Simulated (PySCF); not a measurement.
NMR shielding calculation of C$_{4}$H$_{10}$OSi

C$_{4}$H$_{10}$OSi, SMILES C=CC[SiH2]OC, computed with GIAO HCTH407/pcSseg-1 NMR shielding, non-relativistic, gas phase (PySCF 2.14.0).

The geometry comes from this level: GFN2-xTB. Figures and captions count atoms from 1; the log counts them from 0 in places.

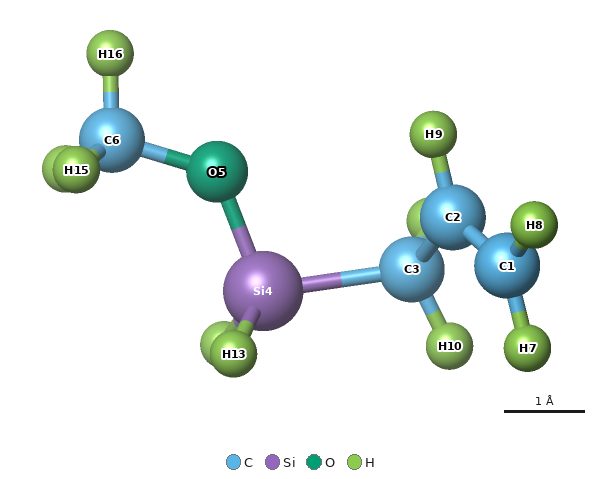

**Figure 1.** The input geometry (ball-and-stick view, seen at a tilt; atoms are numbered from 1 in the order of the input). Bond lengths as drawn: C–C 1.32 to 1.49 Å, C–H 1.08 to 1.09 Å, C–O 1.39 Å, C–Si 1.90 Å, H–Si 1.47 Å and O–Si 1.62 Å.

**The input**
```
{"job": {"kind": "nmr", "xc": "HCTH407", "basis": "pcSseg-1", "pop": true}, "charge": 0, "multiplicity": 1}
C     -2.823693     0.459323     0.696625
C     -1.641004     0.040046     1.109601
C     -0.906193    -1.118381     0.537146
Si     0.550199    -0.558216    -0.549258
O      1.505105     0.229164     0.498091
C      2.719758     0.865883     0.244176
H     -3.357736    -0.045716    -0.092354
H     -3.311484     1.316000     1.129668
H     -1.124503     0.566482     1.901258
H     -1.575340    -1.721069    -0.075117
H     -0.533799    -1.748975     1.344846
H      1.249121    -1.709676    -1.135672
H      0.109196     0.321119    -1.637506
H      3.446398     0.165562    -0.174713
H      2.586338     1.689313    -0.461509
H      3.100038     1.258085     1.188274
```

The first line tells a small driver script what to run in PySCF; the rest is the geometry in Å.

Machine: 1 CPU thread, shared host.

Run as:
```bash
OMP_NUM_THREADS=1 python <driver script> task.json out
```

**The program's output**
```
coarse grid: 13256 points
cycle   1  E = -522.9228562122  dE =  4.562e-01  |g| = 8.894e-01  |ddm| = 3.504e+00
cycle   2  E = -522.3809303463  dE =  5.419e-01  |g| = 1.815e+00  |ddm| = 3.256e+00
cycle   3  E = -523.0806580088  dE = -6.997e-01  |g| = 2.373e-01  |ddm| = 2.757e+00
cycle   4  E = -523.0918866941  dE = -1.123e-02  |g| = 9.732e-02  |ddm| = 2.945e-01
cycle   5  E = -523.0939627577  dE = -2.076e-03  |g| = 3.316e-02  |ddm| = 1.061e-01
cycle   6  E = -523.0941664678  dE = -2.037e-04  |g| = 1.997e-02  |ddm| = 4.132e-02
cycle   7  E = -523.0942769040  dE = -1.104e-04  |g| = 2.150e-03  |ddm| = 1.819e-02
cycle   8  E = -523.0942778894  dE = -9.853e-07  |g| = 8.227e-04  |ddm| = 2.711e-03
final grid: 121688 points
cycle   9  E = -523.1390404665  dE = -8.928e-05  |g| = 1.034e-02  |ddm| = 3.771e-02
cycle  10  E = -523.1390044357  dE =  3.603e-05  |g| = 1.692e-02  |ddm| = 1.915e-02
cycle  11  E = -523.1390601938  dE = -5.576e-05  |g| = 2.460e-03  |ddm| = 1.334e-02
cycle  12  E = -523.1390613041  dE = -1.110e-06  |g| = 7.081e-04  |ddm| = 2.960e-03
cycle  13  E = -523.1390614112  dE = -1.071e-07  |g| = 2.310e-04  |ddm| = 7.291e-04
cycle  14  E = -523.1390614244  dE = -1.320e-08  |g| = 8.817e-05  |ddm| = 2.729e-04
cycle  15  E = -523.1390614263  dE = -1.909e-09  |g| = 1.348e-05  |ddm| = 8.039e-05
cycle  16  E = -523.1390614264  dE = -5.116e-11  |g| = 1.866e-06  |ddm| = 1.889e-05
```

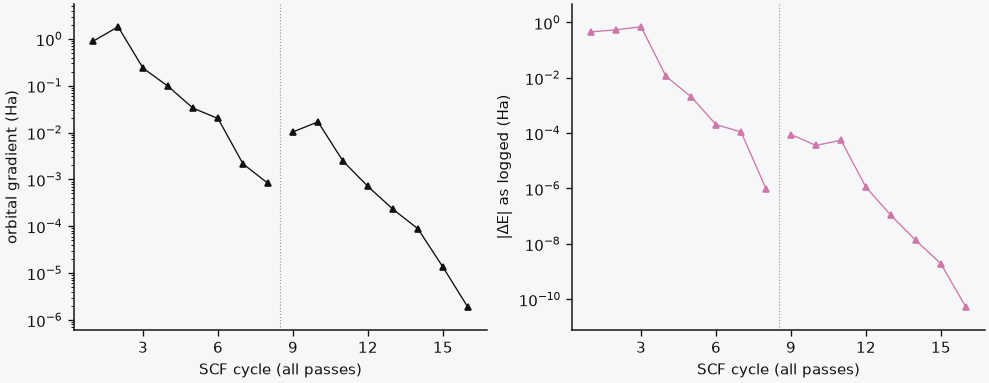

**Figure 2.** Convergence of the self-consistent field: orbital gradient and size of the energy change against the SCF cycle. The dotted line marks the change from a coarse to the final integration grid. The first 8 cycles use a coarse grid, the final grid takes over at cycle 9, and the field converges after 16 cycles in all.

```
converged SCF energy = -523.1390614264

GIAO shielding tensors (ppm)
atom      isotropic    diamagn.    paramagn.     s11        s22        s33       span
  0 C       71.067     252.491    -181.424    -30.114     90.902    152.414    182.529
  1 C       45.150     255.162    -210.013    -70.418     46.849    159.017    229.435
  2 C      155.664     253.639     -97.975    141.254    152.598    173.139     31.885
  3 Si     364.282     883.260    -518.977    311.320    350.087    431.440    120.120
  4 O      326.679     401.225     -74.545    281.860    342.565    355.613     73.753
  5 C      128.397     240.533    -112.137    100.184    101.837    183.169     82.985
  6 H       26.550      31.652      -5.102     23.319     26.101     30.231      6.912
  7 H       26.580      29.497      -2.917     23.702     25.769     30.268      6.567
  8 H       25.355      33.005      -7.650     23.224     23.973     28.869      5.645
  9 H       30.297      32.389      -2.091     26.769     29.486     34.638      7.869
 10 H       29.555      31.286      -1.731     26.844     27.710     34.111      7.267
 11 H       26.616      30.870      -4.254     23.660     24.891     31.298      7.638
 12 H       26.959      32.050      -5.091     24.076     25.503     31.298      7.222
 13 H       27.879      27.543       0.337     24.075     25.396     34.167     10.092
 14 H       27.887      28.835      -0.948     24.003     25.524     34.134     10.131
 15 H       27.586      27.825      -0.239     23.419     25.467     33.873     10.454
```

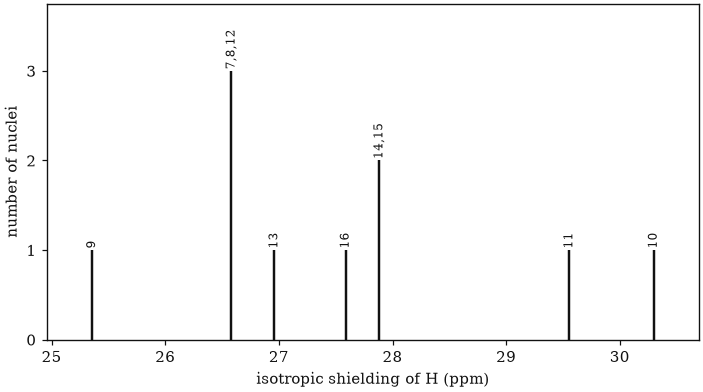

**Figure 3.** Isotropic shieldings of the hydrogen nuclei in this fixed geometry, labelled by atom number; shielding grows to the right, so chemical shift grows to the left. The least shielded is H9 (25.4 ppm), the most shielded H10 (30.3 ppm).

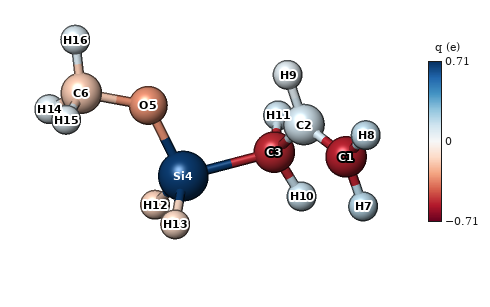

**Figure 4.** ESP-fitted charges, as the colour of each atom (ball-and-stick view, seen at a tilt; atoms are numbered from 1 in the order of the input). By element: C −0.54 to +0.13, Si +0.68, O −0.32 and H −0.17 to +0.20 e.

**Results in brief**

```csv
quantity,value
outcome,converged
total energy,−523.139061 hartree
HOMO,−6.04 eV
LUMO,−0.77 eV
dipole moment,1.11 D
"isotropic shielding, C",45.1 to 155.7 ppm
"isotropic shielding, Si",364.3 ppm
"isotropic shielding, O",326.7 ppm
"isotropic shielding, H",25.4 to 30.3 ppm
wall time,27 s
peak memory,0.68 GiB
```

Settings chosen away from the usual ones: HCTH407/pcSseg-1.

Hardware used: one thread of Arm Neoverse V1. The machine was shared with other jobs.
